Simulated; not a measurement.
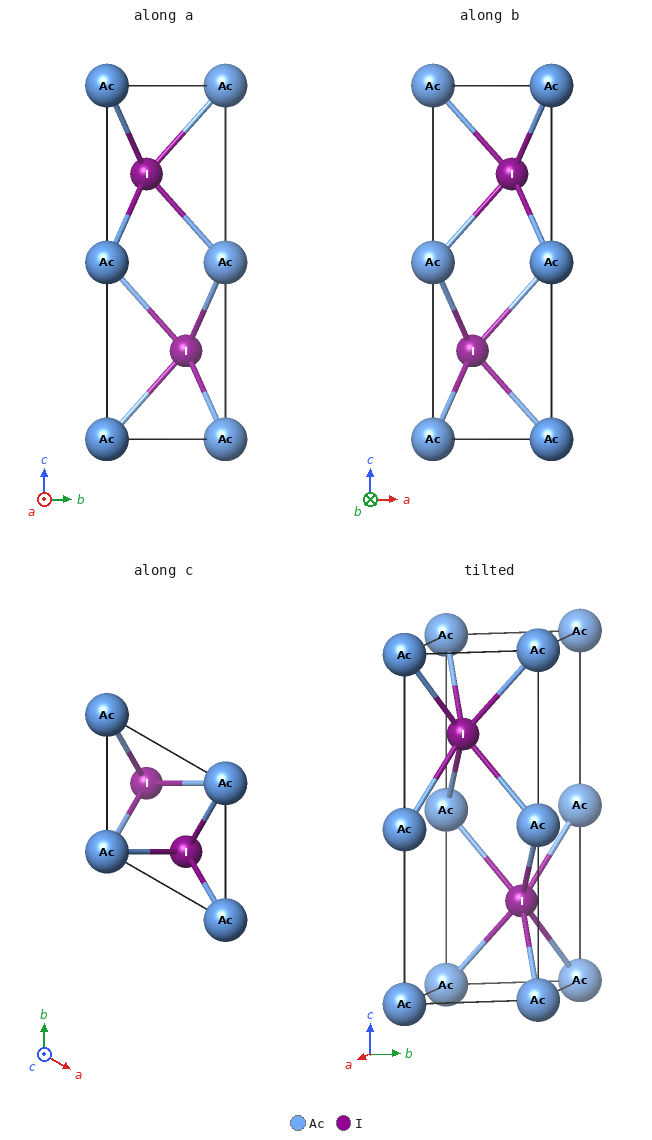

Crystal structure, ball-and-stick style, seen along the a axis, along the b axis, along the c axis and slightly off an axis. Lines trace the edges of the conventional unit cell.

Lattice parameters: a = 4.1484 Å, b = 4.1484 Å, c = 10.7300 Å, α = 90.000°, β = 90.000°, γ = 120.000°.

Give the atomic positions as a CIF in P1 with every atom of the cell.

```cif
data_structure
_symmetry_space_group_name_H-M 'P 1'
_symmetry_Int_Tables_number 1
_cell_length_a 4.1484
_cell_length_b 4.1484
_cell_length_c 10.7300
_cell_angle_alpha 90.000
_cell_angle_beta 90.000
_cell_angle_gamma 120.000
_cell_volume 159.92
loop_
_atom_site_label
_atom_site_type_symbol
_atom_site_fract_x
_atom_site_fract_y
_atom_site_fract_z
_atom_site_occupancy
Ac1 Ac 0.0000 0.0000 0.0000 1
Ac2 Ac 0.0000 0.0000 0.5000 1
I1 I 0.3333 0.6667 0.2500 1
I2 I 0.6667 0.3333 0.7500 1
```

The initial geometry was a structure type filled with these elements by a generator (whether the compound takes this form wasn't checked). It was relaxed with the program, DFT PBE, scalar-relativistic, plane waves, PAW under a constraint or pressure on the cell, so some stress remains.

The PBE fixed-volume relaxation behind this (4 atoms in its input) needed 13 s on 2 threads (processor not recorded). The program was a development build.
